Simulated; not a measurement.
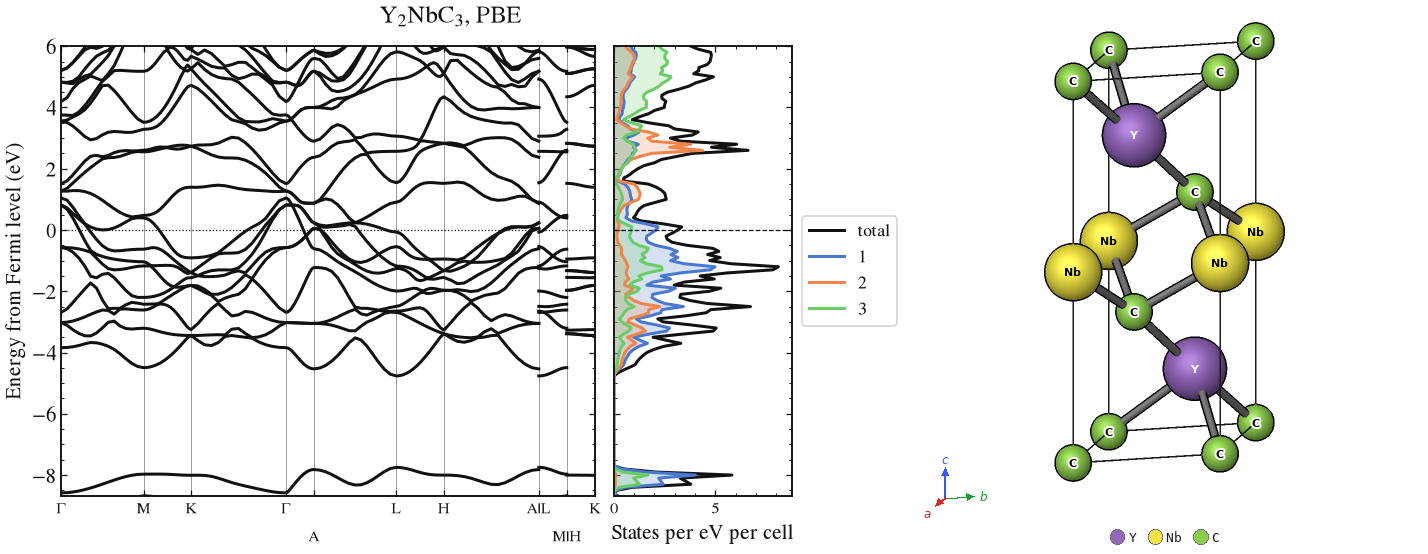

Band structure and density of states, beside the structure. Energies are counted from the Fermi level. The partial curves are projected on Löwdin-orthogonalised atomic shells.

The material is Y₂NbC₃, space group P-3m1, 6 atoms in the cell; a = 3.38 Å, b = 3.38 Å, c = 8.61 Å, α = 90.00°, β = 90.00°, γ = 120.00°.

DFT PBE, scalar-relativistic, plane waves, PAW, no spin polarisation, 12×12×6 k mesh, 420 eV cutoff.

Q: Assign each number in the legend. The candidates: C, Nb, Y.

A: 1 is C; 2 is Nb; 3 is Y.

Q: Metal, semiconductor or insulator?

A: A metal: bands cross the Fermi level along this path.

The structure is an invented one, so it need not be a known or stable phase.

Run time: the PBE single point behind this (6 atoms in its input) took 87 s on one thread of Arm Neoverse V1, with a peak memory of 0.63 GiB. The host was shared with other jobs. The program was a development build.
